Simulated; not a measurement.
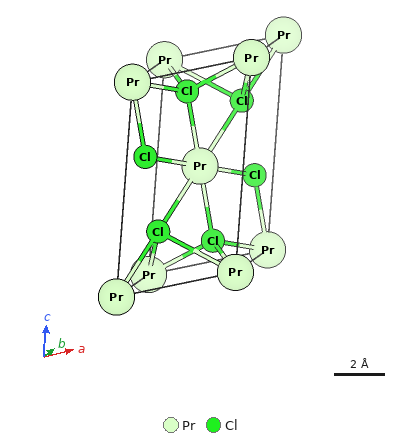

Figure 1. The input geometry (ball-and-stick view of the cell of the calculation, seen slightly off an axis). An atom can appear more than once, as a periodic image.

**PrCl3: single-point calculation**

PrCl3 (Fm-3m, 8 atoms in the cell), computed with DFT PBE, scalar-relativistic, plane waves, PAW; 4f electrons in the core of a trivalent norm-conserving potential, no spin polarisation.

The structure was made by a generator, so it may or may not be a known phase.

**The input**
```yaml
crystal:
  lattice:
    - [-3.5479167363, 0.0, -3.5479167363]
    - [-3.5479167363, -3.5479167363, 0.0]
    - [-7.0958334725, 3.5479167363, 3.5479167363]
  atoms:
    - { symbol: Pr, position: [1.0, 1.0, 0.0] }
    - { symbol: Pr, position: [0.5, 0.5, 0.5] }
    - { symbol: Cl, position: [0.25, 0.25, 0.25] }
    - { symbol: Cl, position: [0.75, 0.75, 0.75] }
    - { symbol: Cl, position: [0.625, 0.625, 0.125] }
    - { symbol: Cl, position: [0.125, 0.125, 0.625] }
    - { symbol: Cl, position: [0.875, 0.875, 0.375] }
    - { symbol: Cl, position: [0.375, 0.375, 0.875] }
basis:
  ecutwfc: 660
kpoints:
  mp_grid: { grid: [4, 4, 4] }
hamiltonian:
  xc: pbe
  pseudopotentials:
    kind: paw
    paw: { Pr: "pseudopotentials/pbe/nc/lanthanide_3plus/Pr.nc.paw" }
scf:
  occupations: { method: gaussian, width: 0.1 }
  lower_state_search: "off"
output:
  forces: true
  stress: true
  eigenvalues: true
```

Launched with:
```bash
dft run input.yaml --threads 1 --pin off --max-ram 2560MiB --backend cpu --events-out ev --progress --plain --runs-dir out
```

**Output**
```
Pr: read from a norm-conserving record beside PAW files; such a site has no one-centre terms, and under a hybrid no exact exchange with its core (scaled_semilocal), whatever hamiltonian.pseudopotentials.frozen_core_exchange says
Engine: dft, x86_64-unknown-linux-gnu
Pseudopotentials: kind: paw
Pseudopotential: Pr, nc, valence charge 11, recommended cutoff 653.07327 eV (normal), [file]
Pseudopotential: Cl, paw, valence charge 7, recommended cutoff 420 eV (normal), Cl.paw
Functional definition: PBE
  parameter kappa = 0.804
  parameter beta = 0.06672455060314922
  exchange = pbe_x(kappa = kappa, mu = beta*pi^2/3)
  correlation = pbe_c(beta = beta)
Crystal: 8 atoms, lattice volume = 178.641 Å³
Basis set: ecut = 660 eV, 6923 PW (Γ), exchange–correlation on 90×90×150 points (8 copies of the dense FFT grid, shifted against one another)
Bands: 40, of which v1, the nominal top of the filled ones, is band 32 counted from 1 (31 counted from 0)
Symmetry: 24 space group operations
Space group: Fm-3m (ITA 225), of the structure as read, at distance tolerance 5.6e-5 Å
k-points: 13 of 64
Non-local potential: Pr, projectors of the file, l = 0: 2, l = 1: 2, l = 2: 2, l = 3: 1
Non-local potential: Cl, projectors of the file, l = 0: 2, l = 1: 2, l = 2: 2
PAW form: soft (Blöchl's): semilocal exchange-correlation on the pseudo side does not see the compensation charge
PAW one-centre angular grid: Cl, 110 points (default); XC on 64 Gauss nodes
Initial density: superposition of atomic densities (chi_scale 0.1, normalization cell, long waves kept (reshape's long-wave potential 0.00 eV rms))
Initial wavefunctions: pseudopotential atomic-orbital guess
Functional: x = pbe(κ = 0.804, μ = 0.2195149727645171), c = pbe(β = 0.06672455060314922)
SCF iter   1: F=—  HF=-8498.320548 eV  |F-HF|=—  |Δ(HF+E_count)|=         —  Δρ=3.67e-2  dr2=4.29e0  ethr=3.10e-3  ⟨swp⟩=5.9  Hψ=1903  notcnv=0
preconditioner: auto → Resta (q_TF=auto, 2.299 Å⁻¹)  ε∞=4.9  [insulator: Δε(μ)=1.219 eV  Ē_g=10.915 eV  σ=0.100 eV  W_gap=1.00  n_scr=28 (ndim 8)  ℏωp=21.5 eV  f_vac=0.000  D(μ)=0.00/eV (n_scr^D=0)  ε∞_Penn≈4.9]
SCF iter   2: F=—  HF=-8497.265260 eV  |F-HF|=—  |Δ(HF+E_count)|=    1.06e0  Δρ=1.36e-2  dr2=4.28e-1  ethr=3.10e-3  ⟨swp⟩=3.6  Hψ=1129  notcnv=0  defer=31
SCF iter   3: F=—  HF=-8497.158552 eV  |F-HF|=—  |Δ(HF+E_count)|=   1.07e-1  Δρ=5.18e-3  dr2=5.96e-2  ethr=6.69e-4  ⟨swp⟩=3.0  Hψ=988  notcnv=0  defer=31
SCF iter   4: F=—  HF=-8497.156920 eV  |F-HF|=—  |Δ(HF+E_count)|=   1.63e-3  Δρ=1.07e-3  dr2=1.83e-3  ethr=9.31e-5  ⟨swp⟩=2.0  Hψ=978  notcnv=0  defer=31
SCF iter   5: F=—  HF=-8497.157937 eV  |F-HF|=—  |Δ(HF+E_count)|=   1.02e-3  Δρ=3.59e-4  dr2=2.08e-4  ethr=2.86e-6  ⟨swp⟩=2.0  Hψ=749  notcnv=0  defer=18
automatic band count: iteration 5 solves 39 bands in place of 40: the levels show a gap, and the empty bands left out lie too high to hold charge; the band table lists the bands solved (type scf.n_extra_bands for more)
SCF iter   6: F=—  HF=-8497.158111 eV  |F-HF|=—  |Δ(HF+E_count)|=   1.74e-4  Δρ=4.62e-5  dr2=1.67e-6  ethr=3.25e-7  ⟨swp⟩=2.0  Hψ=881  notcnv=0  defer=18
SCF iter   7: F=—  HF=-8497.158241 eV  |F-HF|=—  |Δ(HF+E_count)|=   1.30e-4  Δρ=7.86e-6  dr2=1.27e-7  ethr=1.56e-10  ⟨swp⟩=11.2  Hψ=2674  notcnv=0
SCF iter   8: F=-8497.158241 eV  HF=-8497.158241 eV  |F-HF|=1.20e-9  |Δ(HF+E_count)|=  7.08e-10  Δρ=1.28e-6  dr2=1.81e-9  ethr=1.56e-10  ⟨swp⟩=4.0  Hψ=1807  notcnv=0
SCF 1 converged in 8 iterations: F = -8497.158241 eV  dr2 = 1.81e-9
  greatest PAW one-centre occupation: 0.913 electrons in one spin orbital (limit 2), on the Cl atom at site 3 (counted from 0), in its partial waves of l = 0
```

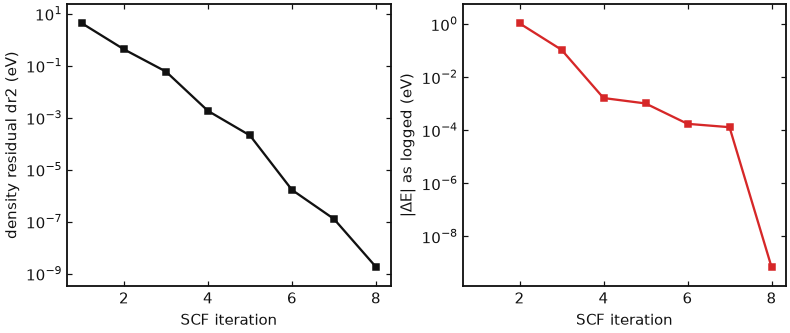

Figure 2. Convergence of the self-consistent field: density residual dr2 and size of the energy change against the SCF iteration. The residual falls at every step.

```
SCF converged after 8 iterations
Free energy (F): -8497.158241 eV
Harris-Foulkes:  -8497.158241 eV  (|F-HF|=1.20e-9)
Internal energy: -8497.158241 eV  (E = F + TS)
E sigma→0 (E₀):  -8497.158241 eV
Fermi energy:    8.450522 eV
--- Per-component energies (eV) ---
  E_band       = -144.769177
  E_kinetic    = 1427.177149
  E_local      = -1762.374945  (includes V_loc(G=0)·N_el)
  E_nonlocal   = 296.124575
  E_hartree    = 478.536007
  E_xc         = -1109.935730
  E_vxc        = -1081.783384  (∫ρ·V_xc dr)
  E_paw        = -3955.712803  (= ΣΔE_a)
  E_vpaw       = 19.014766  (= ΣTr[D̂ρ^β])
  E_aug_tail   = 0.000064  (compensation charges beyond the density's cutoff)
  E_ewald      = -3870.972557
  E_smearing   = -0.000000  (= −TS)
  E_closure    = 0.000000  (closes the sum)
  Σ components = -8497.158241   (vs F -8497.158241, Δ=0.00e0)
--- Forces (eV/Å), atoms counted from 1 ---
  atom   1  Pr    -0.00000000    -0.00000000     0.00000000
  atom   2  Pr    -0.00000000     0.00000000     0.00000000
  atom   3  Cl     0.00000000     0.00000000    -0.00000000
  atom   4  Cl     0.00000000     0.00000000     0.00000000
  atom   5  Cl     0.00051218    -0.00051218    -0.00051218
  atom   6  Cl     0.00051218    -0.00051218    -0.00051218
  atom   7  Cl    -0.00051218     0.00051218     0.00051218
  atom   8  Cl    -0.00051218     0.00051218     0.00051218
  max |Σ_I F_I| component: 1.39e-17 eV/Å
--- Stress (GPa, compression-positive) ---
       -0.001402       0.000934       0.000934
        0.000934      -0.001402      -0.000934
        0.000934      -0.000934      -0.001402
  P = ⅓ Tr σ = -0.0014 GPa (-0.014 kbar)
--- Band table (eV; the first three rows and the last of 13) ---
  k-point 0: bands = ["-29.2757", "-29.2729", "-11.1913", "-11.0292", "-11.0292", "-11.0181", "-11.0181", "-11.0181", "-7.7329", "-7.0174", "-6.8597", "-6.5655", "-5.5346", "-5.1527", "3.4115", "3.4115", "3.4534", "3.4534", "3.4534", "3.6929", "4.6823", "4.6823", "4.6823", "4.7732", "4.7732", "4.9905", "6.5937", "6.5937", "6.7915", "6.7915", "6.7915", "7.0415", "9.6118", "9.6118", "11.0830", "11.3580", "11.3580", "12.2214", "12.2214"]
  k-point 1: bands = ["-29.2753", "-29.2733", "-11.1684", "-11.0463", "-11.0276", "-11.0276", "-11.0197", "-11.0197", "-7.6427", "-7.1640", "-6.7820", "-6.6007", "-5.4742", "-5.2036", "3.4375", "3.4375", "3.4550", "3.4690", "3.4690", "3.7550", "4.6477", "4.6477", "4.7125", "4.7125", "4.8670", "4.9772", "6.4912", "6.6400", "6.6400", "6.7755", "6.7755", "6.9483", "9.8612", "9.8612", "11.1095", "11.1095", "11.2077", "12.2492", "12.2492"]
  k-point 2: bands = ["-29.2743", "-29.2743", "-11.1099", "-11.1099", "-11.0237", "-11.0237", "-11.0237", "-11.0237", "-7.4176", "-7.4176", "-6.6840", "-6.6840", "-5.3342", "-5.3342", "3.4753", "3.4753", "3.4753", "3.4753", "3.6201", "3.6201", "4.6322", "4.6322", "4.6322", "4.6322", "5.0510", "5.0510", "6.4873", "6.4873", "6.7222", "6.7222", "6.7222", "6.7222", "10.4750", "10.4750", "10.4750", "10.4750", "11.8035", "11.8035", "12.4337"]
  k-point 12: bands = ["-29.2725", "-29.2725", "-11.1656", "-11.1656", "-11.0728", "-11.0728", "-11.0382", "-11.0382", "-6.9348", "-6.9348", "-6.8322", "-6.8322", "-5.6594", "-5.6594", "3.1536", "3.1536", "3.3332", "3.3332", "4.0036", "4.0036", "4.7223", "4.7223", "4.9992", "4.9992", "5.2005", "5.2005", "6.6459", "6.6459", "6.9181", "6.9181", "7.0857", "7.0857", "10.8955", "10.8955", "10.9249", "10.9249", "11.0837", "11.0837", "11.7244"]
```

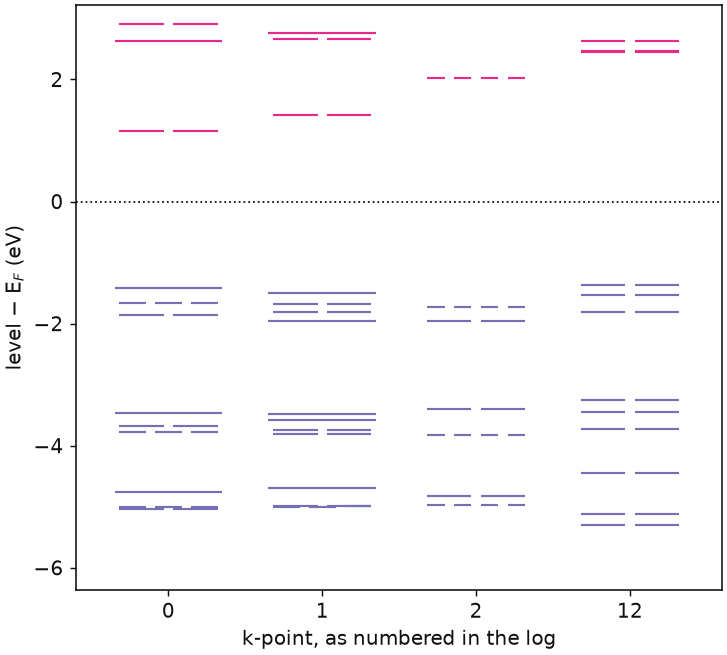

Figure 3. Kohn–Sham levels near the Fermi level (dotted) at the few k-points that the log prints; levels within 0.02 eV of each other stand side by side. Among these points the highest filled and lowest empty levels are 2.53 eV apart; the gap on the full mesh, 2.33 eV, has an edge at a point that isn't printed.

**Summary**

| quantity | value |
| --- | --- |
| outcome | converged |
| space group (tolerance 0.01 Å) | Fm-3m (225) |
| electrons treated | 64 |
| free energy | −8497.1582 eV |
| Fermi energy | 8.451 eV |
| gap on the k-point mesh | 2.33 eV |
| pressure | 0.00 GPa |
| largest force (length of the vector) | 0.001 eV/Å |
| hardware | 1 thread of Intel Xeon @ 2.50GHz (Skylake/Cascade Lake), 189 GiB of memory available, shared host |
| wall time | 29 s |
| peak memory | 0.53 GiB |
